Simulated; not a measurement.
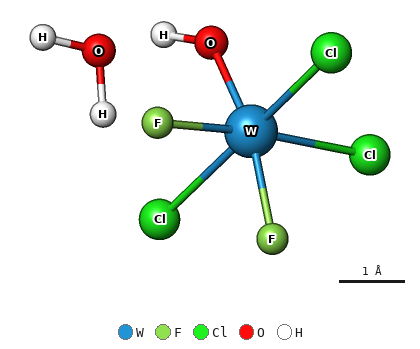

*The input geometry (ball-and-stick view, seen at a tilt). Sticks mark near contacts.*

Bond lengths as drawn: Cl–W 2.30 to 2.44 Å, F–W 1.89 Å, H–O 0.98 to 1.08 Å and O–W 1.82 Å.

Nudged elastic band, with input and output: WH3Cl3O2F2

- system: WH3Cl3O2F2
- method: RKS PBE/def2-SVP

It belongs to a series of runs on one base structure; here: band between the two ends.

### Output
```
Engine: dft, aarch64-unknown-linux-gnu
Functional definition: PBE
  parameter kappa = 0.804
  parameter beta = 0.06672455060314922
  exchange = pbe_x(kappa = kappa, mu = beta*pi^2/3)
  correlation = pbe_c(beta = beta)
1648 factors; their error is unknown
mean field evaluation 1: about -48920.0364 eV, gradient 9.3e1 eV
mean field evaluation 2: about -48573.3192 eV, gradient 3.6e2 eV
mean field evaluation 4: about -48929.6928 eV, gradient 5.8e1 eV
mean field evaluation 8: about -48935.7123 eV, gradient 2.4e0 eV
mean field evaluation 16: about -48935.6360 eV, gradient 6.7e-3 eV
mean field -48935.63600298 eV, -1798.3514533442 hartree, gradient 1.9e-5 eV, S^2 0.000000; 0 other end points of the search recorded, 0 dependent functions left out
the calculation of the forces begins
reference -48935.63607349 eV, -1798.3514559352 hartree; 51, 51 occupied and 106, 106 virtual orbitals, 1648 factors
1648 factors; their error is unknown
mean field evaluation 32: about -48935.3659 eV, gradient 1.5e0 eV
mean field -48935.27341734 eV, -1798.3381285678 hartree, gradient 8.2e-6 eV, S^2 0.000000; 0 other end points of the search recorded, 0 dependent functions left out
[... from here on the field's lines of each further geometry are left out, up to the last ...]
NEB iter   1: max|band force component| = 9.574e1 eV/Å  barrier→ = 27.8948 eV  barrier← = 27.5322 eV  Δτ_max = 0.2000 Å  (707 SCF iters)
NEB iter   2: max|band force component| = 3.635e1 eV/Å  barrier→ = 12.2647 eV  barrier← = 11.9021 eV  Δτ_max = 0.2000 Å  (251 SCF iters)
NEB iter   3: max|band force component| = 1.849e1 eV/Å  barrier→ = 5.4288 eV  barrier← = 5.0662 eV  Δτ_max = 0.1967 Å  (239 SCF iters)
NEB iter   4: max|band force component| = 7.974e0 eV/Å  barrier→ = 3.1471 eV  barrier← = 2.7846 eV  Δτ_max = 0.2000 Å  (216 SCF iters)
NEB iter   5: max|band force component| = 3.932e0 eV/Å  barrier→ = 2.5041 eV  barrier← = 2.1416 eV  Δτ_max = 0.1957 Å  (200 SCF iters)
NEB iter   6: max|band force component| = 3.028e0 eV/Å  barrier→ = 2.2114 eV  barrier← = 1.8488 eV  Δτ_max = 0.1974 Å  (203 SCF iters)
NEB iter   7: max|band force component| = 2.064e0 eV/Å  barrier→ = 1.9709 eV  barrier← = 1.6083 eV  Δτ_max = 0.2000 Å  (193 SCF iters)
NEB iter   8: max|band force component| = 1.345e0 eV/Å  barrier→ = 2.0238 eV  barrier← = 1.6612 eV  Δτ_max = 0.2000 Å  (189 SCF iters)
NEB iter   9: max|band force component| = 7.957e-1 eV/Å  barrier→ = 1.7831 eV  barrier← = 1.4206 eV  Δτ_max = 0.2000 Å  (189 SCF iters)
NEB iter  10: max|band force component| = 9.028e-1 eV/Å  barrier→ = 1.6200 eV  barrier← = 1.2574 eV  Δτ_max = 0.1022 Å  (189 SCF iters)
NEB iter  11: max|band force component| = 1.956e0 eV/Å  barrier→ = 1.5685 eV  barrier← = 1.2059 eV  Δτ_max = 0.0456 Å  (188 SCF iters)
NEB iter  12: max|band force component| = 4.584e-1 eV/Å  barrier→ = 1.5037 eV  barrier← = 1.1411 eV  CI = image 3  Δτ_max = 0.0982 Å  (181 SCF iters)
NEB iter  13: max|band force component| = 2.893e-1 eV/Å  barrier→ = 1.4661 eV  barrier← = 1.1035 eV  CI = image 3  Δτ_max = 0.0995 Å  (172 SCF iters)
NEB iter  14: max|band force component| = 2.638e-1 eV/Å  barrier→ = 1.4316 eV  barrier← = 1.0690 eV  CI = image 3  Δτ_max = 0.0986 Å  (175 SCF iters)
NEB iter  15: max|band force component| = 3.859e-1 eV/Å  barrier→ = 1.4087 eV  barrier← = 1.0461 eV  CI = image 3  Δτ_max = 0.0495 Å  (186 SCF iters)
NEB iter  16: max|band force component| = 5.424e-1 eV/Å  barrier→ = 1.3850 eV  barrier← = 1.0225 eV  CI = image 3  Δτ_max = 0.0250 Å  (174 SCF iters)
NEB iter  17: max|band force component| = 5.001e-1 eV/Å  barrier→ = 1.3858 eV  barrier← = 1.0232 eV  CI = image 3  Δτ_max = 0.0500 Å  (166 SCF iters)
NEB iter  18: max|band force component| = 4.346e-1 eV/Å  barrier→ = 1.3889 eV  barrier← = 1.0263 eV  CI = image 3  Δτ_max = 0.0999 Å  (175 SCF iters)
NEB iter  19: max|band force component| = 4.420e-1 eV/Å  barrier→ = 1.3696 eV  barrier← = 1.0070 eV  CI = image 3  Δτ_max = 0.1002 Å  (182 SCF iters)
NEB iter  20: max|band force component| = 4.965e-1 eV/Å  barrier→ = 1.3574 eV  barrier← = 0.9948 eV  CI = image 3  Δτ_max = 0.1959 Å  (173 SCF iters)
NEB iter  21: max|band force component| = 4.100e-1 eV/Å  barrier→ = 1.3602 eV  barrier← = 0.9976 eV  CI = image 3  Δτ_max = 0.1039 Å  (188 SCF iters)
NEB iter  22: max|band force component| = 3.860e-1 eV/Å  barrier→ = 1.3855 eV  barrier← = 1.0229 eV  CI = image 3  Δτ_max = 0.0640 Å  (185 SCF iters)
NEB iter  23: max|band force component| = 2.088e-1 eV/Å  barrier→ = 1.4000 eV  barrier← = 1.0375 eV  CI = image 3  Δτ_max = 0.0362 Å  (175 SCF iters)
NEB iter  24: max|band force component| = 1.495e-1 eV/Å  barrier→ = 1.4031 eV  barrier← = 1.0405 eV  CI = image 3  Δτ_max = 0.0380 Å  (174 SCF iters)
NEB iter  25: max|band force component| = 9.400e-2 eV/Å  barrier→ = 1.4030 eV  barrier← = 1.0404 eV  CI = image 3  Δτ_max = 0.0214 Å  (175 SCF iters)
NEB iter  26: max|band force component| = 8.435e-2 eV/Å  barrier→ = 1.4021 eV  barrier← = 1.0395 eV  CI = image 3  Δτ_max = 0.0138 Å  (173 SCF iters)
NEB iter  27: max|band force component| = 4.503e-2 eV/Å  barrier→ = 1.4009 eV  barrier← = 1.0383 eV  CI = image 3  Δτ_max = 0.0201 Å  (176 SCF iters)
NEB iter  28: max|band force component| = 1.046e-1 eV/Å  barrier→ = 1.3999 eV  barrier← = 1.0373 eV  CI = image 3  Δτ_max = 0.0101 Å  (34 SCF iters)
NEB iter  29: max|band force component| = 7.386e-2 eV/Å  barrier→ = 1.3991 eV  barrier← = 1.0365 eV  CI = image 3  Δτ_max = 0.0050 Å  (175 SCF iters)
NEB iter  30: max|band force component| = 4.846e-2 eV/Å  barrier→ = 1.3987 eV  barrier← = 1.0361 eV  CI = image 3  Δτ_max = 0.0101 Å  (168 SCF iters)
the calculation of the forces begins
reference -48935.09510637 eV, -1798.3315757602 hartree; 51, 51 occupied and 106, 106 virtual orbitals, 1648 factors
1648 factors; their error is unknown
mean field evaluation 1440: about -48923.9734 eV, gradient 7.2e1 eV
mean field -48934.23813853 eV, -1798.3000827729 hartree, gradient 1.9e-5 eV, S^2 0.000000; 1 other end points of the search recorded, 0 dependent functions left out
the calculation of the forces begins
reference -48934.23821207 eV, -1798.3000854756 hartree; 51, 51 occupied and 106, 106 virtual orbitals, 1648 factors
NEB iter  31: max|band force component| = 3.672e-2 eV/Å  barrier→ = 1.3979 eV  barrier← = 1.0353 eV  CI = image 3  Δτ_max = 0.0000 Å  (218 SCF iters)
```

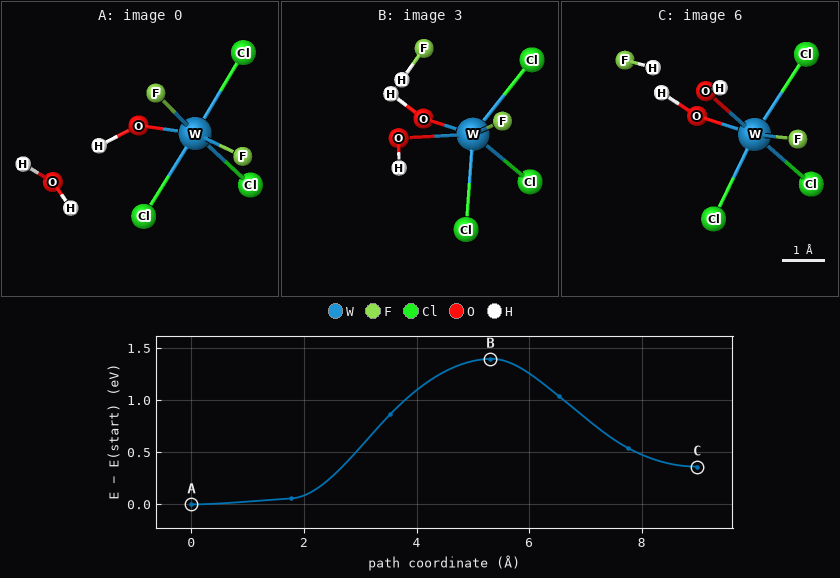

*Images of the last band (counted from 0; ball-and-stick, seen at a tilt) above the energy along the path; the line is a cubic interpolation that uses the forces.*

The highest image is number 3, 1.398 eV above the start and 1.035 eV above the end (the climbing image); the end lies 0.363 eV above the start. The path is 8.98 Å long. The band converged in 31 iterations.

```
Total energy: -48934.23821207 eV, -1798.3000854756 hartree
Atom 0 at    -0.319227     0.204881    -0.348174 Å, force    -0.005586    -0.021414    -0.013803 eV/Å
Atom 1 at     0.352638     0.838558     1.928681 Å, force     0.013830    -0.002259     0.007747 eV/Å
Atom 2 at     1.939811    -0.362945    -0.146834 Å, force    -0.008618    -0.006024     0.001457 eV/Å
Atom 3 at     0.051453     2.034267    -0.442300 Å, force     0.002799     0.035017     0.023069 eV/Å
Atom 4 at     0.094929     2.634689     0.330799 Å, force    -0.003852    -0.034859    -0.020748 eV/Å
Atom 5 at    -2.467356    -0.364070    -1.288548 Å, force     0.028735    -0.004451     0.000136 eV/Å
Atom 6 at    -0.546014    -1.402312     0.600150 Å, force     0.000727     0.000640     0.012938 eV/Å
Atom 7 at     0.159978     0.015750    -2.609147 Å, force    -0.000045     0.012187    -0.017347 eV/Å
Atom 8 at    -1.703885     0.897713     1.000424 Å, force    -0.028594     0.021459    -0.002064 eV/Å
Atom 9 at    -2.545283     0.397966     0.943720 Å, force     0.024436     0.004569     0.030814 eV/Å
Atom 10 at    -0.669044     0.889905     1.947333 Å, force    -0.023831    -0.004864    -0.022199 eV/Å
Dipole moment:    -0.243984     0.483731     0.324280 e Å
this run last wrote the band of iteration 31 to [file]; this run last wrote the band within `neb.f_tol` of iteration 30 to [file]
```

### The last band as extended XYZ (Å, eV, eV/Å)
```
11
Properties=species:S:1:pos:R:3:forces:R:3 image=0 energy=-48935.63600
W     0.3663   -0.3200   -0.2060    0.0258   0.0196   0.0038
F     0.5424   -0.7183    1.6341   -0.0023   0.0021   0.0052
Cl    2.6631   -0.2138   -0.3204   -0.0028   0.0001   0.0000
O     0.0351    1.4368    0.1314   -0.0244   0.0005   0.0052
H    -0.8188    2.0246    0.4278    0.0255  -0.0140  -0.0100
Cl   -2.0406   -0.5766    0.0644   -0.0078   0.0053   0.0034
F     0.2578   -2.1861   -0.4572   -0.0049  -0.0140  -0.0051
Cl    0.1690   -0.0759   -2.4997   -0.0032   0.0024  -0.0029
O    -2.1196    2.4166    0.7980   -0.0026   0.0043   0.0032
H    -2.5325    1.5407    0.5697   -0.0019  -0.0071  -0.0022
H    -2.1742    2.4565    1.7740   -0.0014   0.0007  -0.0005
11
Properties=species:S:1:pos:R:3:forces:R:3 image=1 energy=-48935.57895
W     0.2276   -0.1943   -0.3664    0.0028  -0.0014  -0.0019
F    -0.0006   -0.1202    1.5352   -0.0070  -0.0136   0.0010
Cl    2.5115   -0.1019   -0.0757    0.0036   0.0082   0.0019
O    -0.0971    1.6042   -0.3412    0.0006  -0.0072   0.0052
H    -0.8223    2.0699    0.2964   -0.0070  -0.0049   0.0037
Cl   -2.1658   -0.4539   -0.5045   -0.0004  -0.0054   0.0113
F     0.1880   -2.0625   -0.0964    0.0103  -0.0099  -0.0142
Cl    0.4365   -0.4045   -2.6438   -0.0018  -0.0006  -0.0019
O    -1.9063    2.1979    1.2368    0.0009   0.0043   0.0011
H    -2.4819    1.4960    0.8436    0.0035   0.0163  -0.0030
H    -1.5417    1.7537    2.0321   -0.0053   0.0142  -0.0031
11
Properties=species:S:1:pos:R:3:forces:R:3 image=2 energy=-48934.76821
W     0.0773    0.0151   -0.3581    0.1508  -0.0619  -0.0206
F     0.3457    0.4544    1.5113    0.0178  -0.1811  -0.1661
Cl    2.3376   -0.4589   -0.2017    0.1515  -0.0317  -0.0652
O    -0.0253    1.8639   -0.5017   -0.0419  -0.0621  -0.0001
H    -0.5566    2.3289    0.2039   -0.2541  -0.1145  -0.0068
Cl   -2.1930   -0.2276   -1.0496    0.0948   0.0775   0.0964
F    -0.3463   -1.6291    0.4487    0.0854  -0.0949  -0.0959
Cl    0.4905   -0.2757   -2.6173    0.0927  -0.0490  -0.0246
O    -1.9319    1.6275    1.4031   -0.0949   0.2886   0.1586
H    -2.5196    0.9235    1.0551    0.0385   0.1801   0.0855
H    -1.3304    1.1624    2.0223   -0.2406   0.0491   0.0388
11
Properties=species:S:1:pos:R:3:forces:R:3 image=3 energy=-48934.23814
W    -0.3192    0.2049   -0.3482   -0.0056  -0.0214  -0.0138
F     0.3526    0.8386    1.9287    0.0138  -0.0023   0.0077
Cl    1.9398   -0.3629   -0.1468   -0.0086  -0.0060   0.0015
O     0.0515    2.0343   -0.4423    0.0028   0.0350   0.0231
H     0.0949    2.6347    0.3308   -0.0039  -0.0349  -0.0207
Cl   -2.4674   -0.3641   -1.2885    0.0287  -0.0045   0.0001
F    -0.5460   -1.4023    0.6001    0.0007   0.0006   0.0129
Cl    0.1600    0.0158   -2.6091    0.0000   0.0122  -0.0173
O    -1.7039    0.8977    1.0004   -0.0286   0.0215  -0.0021
H    -2.5453    0.3980    0.9437    0.0244   0.0046   0.0308
H    -0.6690    0.8899    1.9473   -0.0238  -0.0049  -0.0222
11
Properties=species:S:1:pos:R:3:forces:R:3 image=4 energy=-48934.59690
W    -0.3812    0.1222   -0.5300   -0.0398  -0.0431  -0.0849
F     0.1994    1.6560    2.2195   -0.0246   0.3040   0.1050
Cl    1.8386   -0.2530    0.0889   -0.0656  -0.0147   0.0538
O    -0.0457    1.9447   -0.4013   -0.0126  -0.0446  -0.0006
H     0.0801    2.3555    0.5003    0.0466  -0.1259   0.0883
Cl   -2.4705   -0.3291   -1.5514   -0.0378   0.0580  -0.0808
F    -0.5581   -1.5769    0.2660   -0.0450  -0.0715  -0.1369
Cl    0.3222   -0.0069   -2.7248    0.0156  -0.0095  -0.0577
O    -1.6115    0.6256    0.9525    0.0357  -0.0894   0.0040
H    -2.3835    0.0365    1.0765    0.0911  -0.0881   0.0808
H    -0.6418    1.2097    2.0198    0.0365   0.1247   0.0290
11
Properties=species:S:1:pos:R:3:forces:R:3 image=5 energy=-48935.09503
W    -0.3617    0.0421   -0.5885   -0.0074  -0.0174  -0.0192
F    -0.2234    2.3309    2.0025   -0.0774   0.1252  -0.0355
Cl    1.7876   -0.1699    0.3070   -0.0303  -0.0438   0.0453
O    -0.2110    1.8686   -0.4524   -0.0075  -0.0195   0.0122
H    -0.1590    2.3561    0.4501   -0.0122  -0.0137   0.0118
Cl   -2.4512   -0.2045   -1.6074   -0.0225   0.1089  -0.0293
F    -0.5391   -1.7420    0.0124   -0.0467  -0.0472  -0.0970
Cl    0.5149   -0.1907   -2.7100    0.0346  -0.0253  -0.0045
O    -1.3543    0.3642    1.1231    0.0588  -0.0651   0.0488
H    -1.8713   -0.3894    1.4724    0.1288  -0.0579   0.0861
H    -0.7837    1.5189    1.9070   -0.0183   0.0558  -0.0186
11
Properties=species:S:1:pos:R:3:forces:R:3 image=6 energy=-48935.27342
W    -0.2591   -0.0112   -0.5614    0.0093  -0.0157  -0.0012
F    -0.9326    2.6588    1.7075   -0.0016  -0.0078  -0.0036
Cl    1.8751   -0.3815    0.3183   -0.0035   0.0029  -0.0056
O    -0.1228    1.8075   -0.4420    0.0084   0.0031  -0.0044
H    -0.3912    2.4174    0.3534   -0.0045   0.0000   0.0072
Cl   -2.3898    0.0572   -1.5180   -0.0009  -0.0017   0.0003
F    -0.6511   -1.7990   -0.0730   -0.0034   0.0108   0.0004
Cl    0.6122   -0.3610   -2.6669    0.0002   0.0013  -0.0003
O    -1.0189    0.2679    1.2776   -0.0068   0.0063   0.0094
H    -1.3020   -0.5420    1.7481    0.0013  -0.0019  -0.0011
H    -1.0717    1.6704    1.7725    0.0014   0.0028  -0.0010
```

The run was set up as follows.

### Input file
```yaml
crystal:
  periodic: [false, false, false]
  atoms:
    - { symbol: W, position_ang: [0.366349, -0.320025, -0.205975] }
    - { symbol: F, position_ang: [0.5424, -0.718309, 1.63415] }
    - { symbol: Cl, position_ang: [2.663137, -0.213794, -0.320425] }
    - { symbol: O, position_ang: [0.035105, 1.436766, 0.131364] }
    - { symbol: H, position_ang: [-0.81884, 2.024576, 0.427821] }
    - { symbol: Cl, position_ang: [-2.040643, -0.576638, 0.064363] }
    - { symbol: F, position_ang: [0.257832, -2.186131, -0.457163] }
    - { symbol: Cl, position_ang: [0.169015, -0.075856, -2.499671] }
    - { symbol: O, position_ang: [-2.119622, 2.416621, 0.797991] }
    - { symbol: H, position_ang: [-2.532547, 1.540724, 0.56969] }
    - { symbol: H, position_ang: [-2.174186, 2.456465, 1.773959] }
basis:
  gaussian: { orbitals: def2-SVP }
hamiltonian:
  xc: pbe
neb:
  order_check: false
  images: 5
  f_tol: 0.05
  max_iterations: 60
  final_atoms:
    - { symbol: W, position_ang: [-0.25911153, -0.01124828, -0.5614223] }
    - { symbol: F, position_ang: [-0.93258222, 2.65876728, 1.70751273] }
    - { symbol: Cl, position_ang: [1.87511178, -0.38153446, 0.31832977] }
    - { symbol: O, position_ang: [-0.12283307, 1.80747998, -0.44195664] }
    - { symbol: H, position_ang: [-0.3911729, 2.41743064, 0.35344608] }
    - { symbol: Cl, position_ang: [-2.38982436, 0.0572131, -1.51802876] }
    - { symbol: F, position_ang: [-0.65107339, -1.79896374, -0.07301557] }
    - { symbol: Cl, position_ang: [0.612151, -0.36101771, -2.66691843] }
    - { symbol: O, position_ang: [-1.01889942, 0.26790455, 1.27757092] }
    - { symbol: H, position_ang: [-1.30201857, -0.54201872, 1.74806116] }
    - { symbol: H, position_ang: [-1.07174731, 1.67038636, 1.77252504] }
  initial_path:
    images:
      - { positions_ang: [[0.366349, -0.320025, -0.205975], [0.5424, -0.718309, 1.63415], [2.663137, -0.213794, -0.320425], [0.035105, 1.436766, 0.131364], [-0.81884, 2.024576, 0.427821], [-2.040643, -0.576638, 0.064363], [0.257832, -2.186131, -0.457163], [0.169015, -0.075856, -2.499671], [-2.119622, 2.416621, 0.797991], [-2.532547, 1.540724, 0.56969], [-2.174186, 2.456465, 1.773959]] }
      - { positions_ang: [[0.24094049, -0.21258792, -0.14820841], [0.36491547, -0.51709605, 1.8108081], [2.56866939, -0.15382683, -0.23233806], [0.03022373, 1.6042841, 0.11096854], [-0.75084712, 2.12413456, 0.08031947], [-2.16025775, -0.37160367, 0.03984657], [0.15895239, -2.07238247, -0.34836086], [0.10220617, -0.00745619, -2.4728468], [-1.93915156, 2.07436932, 0.78622056], [-2.50773065, 1.42807564, 0.48099136], [-1.75992056, 1.8884885, 1.80870353]] }
      - { positions_ang: [[0.11553197, -0.10515083, -0.09044183], [0.18743095, -0.3158831, 1.9874662], [2.47420178, -0.09385965, -0.14425112], [0.02534245, 1.7718022, 0.09057309], [-0.68285423, 2.22369313, -0.26718205], [-2.2798725, -0.16656935, 0.01533013], [0.06007278, -1.95863393, -0.23955873], [0.03539734, 0.06094362, -2.44602259], [-1.75868113, 1.73211764, 0.77445013], [-2.48291429, 1.31542728, 0.39229272], [-1.34565512, 1.320512, 1.84344805]] }
      - { positions_ang: [[-0.00987654, 0.00228625, -0.03267524], [0.00994642, -0.11467015, 2.1641243], [2.37973417, -0.03389248, -0.05616419], [0.02046118, 1.9393203, 0.07017763], [-0.61486135, 2.32325169, -0.61468358], [-2.39948726, 0.03846498, -0.0091863], [-0.03880684, -1.8448854, -0.13075659], [-0.03141149, 0.12934343, -2.41919839], [-1.57821069, 1.38986596, 0.76267969], [-2.45809794, 1.20277892, 0.30359408], [-0.93138968, 0.75253551, 1.87819258]] }
      - { positions_ang: [[-0.09295487, -0.00222526, -0.20892426], [-0.30422979, 0.80980899, 2.01192045], [2.21152671, -0.14977314, 0.06866713], [-0.02730357, 1.89537352, -0.10053379], [-0.54029853, 2.35464467, -0.29197369], [-2.39626629, 0.04471435, -0.51213379], [-0.24289569, -1.82957818, -0.11150958], [0.18310934, -0.03411028, -2.50177173], [-1.3917736, 1.01587882, 0.9343101], [-2.07273815, 0.62117971, 0.78508311], [-0.97817556, 1.05848579, 1.84297007]] }
      - { positions_ang: [[-0.1760332, -0.00673677, -0.38517328], [-0.61840601, 1.73428814, 1.85971659], [2.04331925, -0.2656538, 0.19349845], [-0.07506832, 1.85142675, -0.27124522], [-0.46573572, 2.38603766, 0.03073619], [-2.39304533, 0.05096372, -1.01508128], [-0.44698454, -1.81427096, -0.09226257], [0.39763017, -0.19756399, -2.58434508], [-1.20533651, 0.64189168, 1.10594051], [-1.68737836, 0.03958049, 1.26657213], [-1.02496143, 1.36443608, 1.80774755]] }
      - { positions_ang: [[-0.25911153, -0.01124828, -0.5614223], [-0.93258222, 2.65876728, 1.70751273], [1.87511178, -0.38153446, 0.31832977], [-0.12283307, 1.80747998, -0.44195664], [-0.3911729, 2.41743064, 0.35344608], [-2.38982436, 0.0572131, -1.51802876], [-0.65107339, -1.79896374, -0.07301557], [0.612151, -0.36101771, -2.66691843], [-1.01889942, 0.26790455, 1.27757092], [-1.30201857, -0.54201872, 1.74806116], [-1.07174731, 1.67038636, 1.77252504]] }
```

Run as:
```bash
dft run input.yaml --threads 4 --pin off --max-ram 5120MiB --backend cpu --events-out ev --progress --plain --runs-dir out
```

### Key numbers

```json
{"quantity": "outcome", "value": "converged"}
{"quantity": "highest image above the start", "value": "1.398 eV"}
{"quantity": "highest image above the end", "value": "1.035 eV"}
{"quantity": "hardware", "value": "4 threads of Arm Neoverse V1, 24 GiB of memory available, shared host"}
{"quantity": "wall time", "value": "8.2 min (CPU time 31 min)"}
{"quantity": "peak memory", "value": "0.3 GiB"}
```

### Notes

Whether the highest image is a saddle point, and of what order, was not checked.
